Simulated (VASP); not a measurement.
# CdS (P6_3mc) under biaxial strain in the (0001) plane, part 2 of 2

Wanted: the response of CdS to biaxial strain in the (0001) plane, as a table, with a fit that predicts a row left out.

VASP 6.6.1, plane waves and PAW; the level of theory is named at each step.

So far. Step 5 (Band edges, r2SCAN): The run ends at a pressure of 4.38 GPa, with forces up to 0.0054 eV/Å.

## 6. The table

Runs beyond LDA use the data sets made with LDA; this shifts their levels slightly, and their total energies have another zero (at TB-mBJ, which has no energy functional, they mean nothing).

The other members went through these steps as far as the tables show, with the same cutoff and, step by step, the same mesh; 38 runs are not shown, of which 1 ended short or failed. The session took 4.9 core hours (wall time by ranks) on a shared machine.

| in-plane strain (%) | strain along the normal (%) | in-plane stress, tension positive (GPa) | energy above the unstrained row (meV/atom) | gap on the mesh, LDA (eV) |
| --- | --- | --- | --- | --- |
| -2.000 | 1.977 | -2.067 | 6.665 | 0.988 |
| -1.500 | 1.487 | -1.544 | 3.823 | 1.006 |
| -1.000 | 0.994 | -1.025 | 1.771 | 1.021 |
| -0.500 | 0.509 | -0.491 | 0.502 | 1.033 |
| 0 | 0.000 | -0.004 | 0.000 | 1.043 |
| 0.500 | -0.479 | 0.512 | 0.255 | 1.048 |
| 1.000 | -0.978 | 1.012 | 1.288 | 1.050 |
| 1.500 | -1.454 | 1.512 | 3.036 | 1.025 |
| 2.000 | -1.952 | 1.999 | 5.511 | 1.001 |

Slopes at zero strain, from cubics through all rows: strain ratio -0.985, stress over strain 102 GPa. For (0001) the ratio is −2C₁₃/C₃₃.

Band edges at TB-mBJ with spin-orbit coupling, counted from the valence-band top at Γ, spin-orbit pairs averaged, with one row partly withheld:

| in-plane strain (%) | gap (eV) | conduction band at Γ (eV) | lowest conduction level on M–L (eV) | second valence level below the top (eV) | third valence level below the top (eV) |
| --- | --- | --- | --- | --- | --- |
| -2.000 | 2.705 | 2.705 | 4.404 | 0.019 | 0.201 |
| -1.500 | 2.728 | 2.728 | 4.447 | 0.018 | 0.160 |
| -1.000 | 2.748 | 2.748 | 4.487 | 0.016 | 0.122 |
| -0.500 | 2.765 | 2.765 | 4.524 | 0.014 | 0.088 |
| 0 | 2.780 | 2.780 | 4.561 | 0.011 | 0.057 |
| 0.500 | ? | ? | 4.593 | 0.004 | 0.034 |
| 1.000 | 2.784 | 2.784 | 4.609 | 0.013 | 0.036 |
| 2.000 | 2.749 | 2.749 | 4.619 | 0.057 | 0.073 |

Conduction masses, in electron masses:

| in-plane strain (%) | conduction mass at Γ, along the axis | conduction mass at Γ, across it |
| --- | --- | --- |
| -2.000 | 0.215 | 0.267 |
| -1.500 | 0.217 | 0.263 |
| -1.000 | 0.223 | 0.259 |
| -0.500 | 0.227 | 0.256 |
| 0 | 0.232 | 0.254 |
| 0.500 | 0.237 | 0.254 |
| 1.000 | 0.237 | 0.251 |
| 2.000 | 0.245 | 0.249 |

Band edges at r2SCAN, counted from the valence-band top at Γ:

| in-plane strain (%) | gap (eV) | conduction band at Γ (eV) | lowest conduction level on M–L (eV) | second valence level below the top (eV) | third valence level below the top (eV) |
| --- | --- | --- | --- | --- | --- |
| -2.000 | 1.704 | 1.704 | 3.537 | 0.000 | 0.218 |
| -1.500 | 1.724 | 1.724 | 3.579 | 0.000 | 0.173 |
| -1.000 | 1.740 | 1.740 | 3.618 | 0.000 | 0.131 |
| -0.500 | 1.752 | 1.752 | 3.655 | 0.000 | 0.093 |
| 0 | 1.763 | 1.763 | 3.691 | 0.000 | 0.057 |
| 0.500 | 1.769 | 1.769 | 3.722 | 0.000 | 0.025 |
| 1.000 | 1.769 | 1.770 | 3.748 | 0.005 | 0.005 |
| 1.500 | 1.744 | 1.745 | 3.749 | 0.031 | 0.031 |
| 2.000 | 1.720 | 1.721 | 3.751 | 0.055 | 0.055 |

Conduction masses, in electron masses:

| in-plane strain (%) | conduction mass at Γ, along the axis | conduction mass at Γ, across it |
| --- | --- | --- |
| -2.000 | 0.142 | 0.173 |
| -1.500 | 0.145 | 0.171 |
| -1.000 | 0.148 | 0.170 |
| -0.500 | 0.150 | 0.167 |
| 0 | 0.153 | 0.166 |
| 0.500 | 0.155 | 0.165 |
| 1.000 | 0.157 | 0.163 |
| 1.500 | 0.158 | 0.161 |
| 2.000 | 0.159 | 0.160 |

## 7. Working out the slope

The quantity to fit is the conduction level at Γ above the mean of the three top valence levels at TB-mBJ with spin-orbit coupling: 2.778, 2.788, 2.795, 2.799, 2.803, 2.800, 2.792 eV in the rows shown.

A least-squares parabola through the 7 rows shown, with e the strain in %: E = − 0.004177 e² + 0.003360 e + 2.802 (eV), r.m.s. residual 4.7e-4 eV.

For the withheld row, e = 0.5, the fit gives 2.8026 eV.

## 8. The withheld row

The calculation gives 2.8028 eV, so the prediction is 0.0002 eV too low.

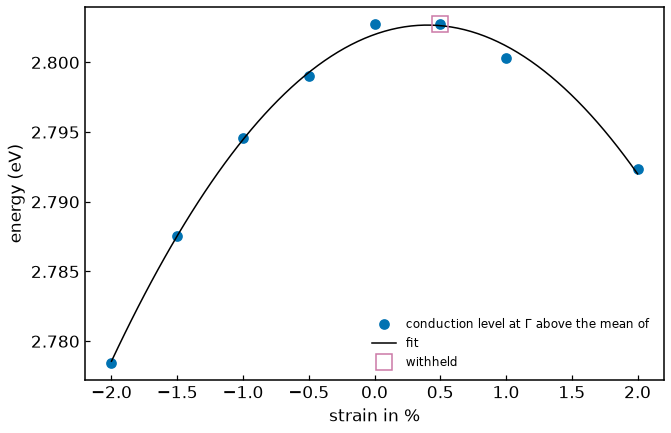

The rows, the fit and the withheld row.

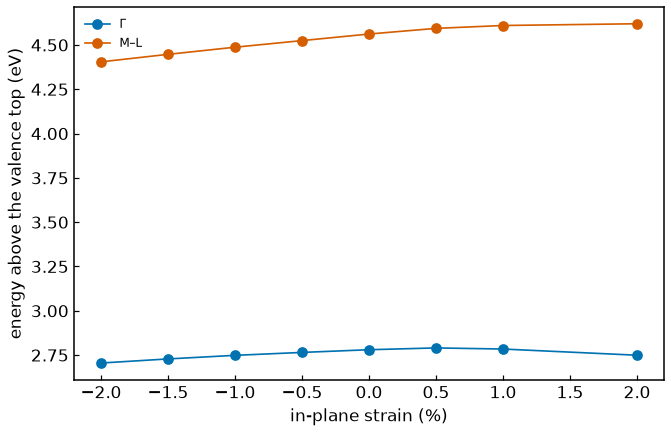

Conduction valleys at TB-mBJ with spin-orbit coupling.

## 9. Results

| Item | Value |
| --- | --- |
| ratio of normal to in-plane strain | -0.985 |
| biaxial modulus | 102 GPa |
| gap of the unstrained cell, TB-mBJ with spin-orbit coupling | 2.78 eV |
| gap of the unstrained cell, r2SCAN | 1.76 eV |
| slope at zero strain of the conduction level at Γ above the mean of the three top valence levels, TB-mBJ with spin-orbit coupling | 3 meV per % |
| error of the predicted row | -0.2 meV |

What this shows: As a check, the curvature of the energy gives 102 GPa for the same modulus (energy per volume = M × strain²), 1 % from the slope of the stress. At TB-mBJ with spin-orbit coupling the lowest conduction valley is Γ throughout, and the gap runs between 2.71 and 2.79 eV. At r2SCAN the lowest conduction valley is Γ throughout, and the gap runs between 1.70 and 1.77 eV. Hole masses are left out throughout, since the top bands are degenerate or cross in many series; of conduction masses, those of the Γ, L and (for Si and Ge under (001) strain) Δ valleys are kept where they change by under an eighth between rows. TB-mBJ is a potential fitted for gaps; it has no energy functional, so its total energies and forces mean nothing, and its bands tend to come out too narrow. r2SCAN opens gaps somewhat over GGA but leaves them below measured values as a rule. Spin-orbit coupling is left out at r2SCAN, so the valence splittings there lack it. Temperature, zero-point motion and excitons are left out.

Wall times in the study that this comes from, which may hold more runs than are used here (VASP, CdS, 4 atoms, cutoff 450 eV), on shared hosts:

| run | level | k-mesh | hardware | runs | wall time |
| --- | --- | --- | --- | --- | --- |
| cell relaxation | LDA | 8×8×5 | 16 MPI ranks of Intel Xeon 6975P-C (Granite Rapids) | 2 | 6.8 to 23 s each |
| relaxation of atoms | LDA | 8×8×5 | 4 MPI ranks of Intel Xeon 6975P-C (Granite Rapids) | 22 | 11 to 28 s each |
| SCF and bands | TB-mBJ, spin-orbit | 7×7×4 | 4 MPI ranks of Intel Xeon 6975P-C (Granite Rapids) | 8 | 4.3 to 8.2 min each |
| SCF and bands | r2SCAN | 7×7×4 | 4 MPI ranks of Intel Xeon 6975P-C (Granite Rapids) | 9 | 27 to 37 s each |
| SCF and bands (not converged) | TB-mBJ, spin-orbit | 7×7×4 | 4 MPI ranks of Intel Xeon 6975P-C (Granite Rapids) | 1 | 13 min |

[Hosts, paths, dates, database ids (printed as entryN), source tags and the programs' standing remarks are cut or masked in the printed files.]

[In band tables of VASP the shares of atoms and orbitals are scaled to a sum of 1 inside the atoms' spheres.]
